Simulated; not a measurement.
# Atoms in HfSi

HfSi (space group F4̄3m, No. 216), with a = 6.048 Å. The picture shows the structure after relaxing cell and atoms with r²SCAN.

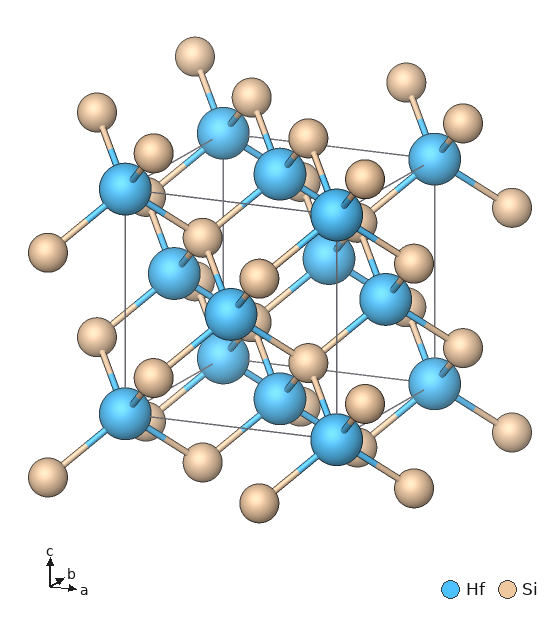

Thin lines mark the conventional cell. Atoms beyond the cell are drawn where they complete the neighbours of those inside.

## Exercises

1. By how many Si atoms is Hf surrounded, and in which shape?
2. And seen from Si: to which atoms is it bound?
3. Which formula do these two numbers give?

## Answers

1. Four Si, at the corners of a regular tetrahedron, 2.62 Å away.
2. To four Hf.
3. Each Hf has 4 bonds to Si and each Si has 4 to Hf, so there is 4/4 = 1 Si for each Hf: HfSi.

The structure was constructed for the calculation and doesn't come from an experiment.

Measured cost: 6.2 s on 4 threads of AMD EPYC 9R45 (Zen 5), shared host (cell relaxation, r2SCAN, HfSi, 2 atoms, k-mesh 10×10×10, cutoff 500 eV).
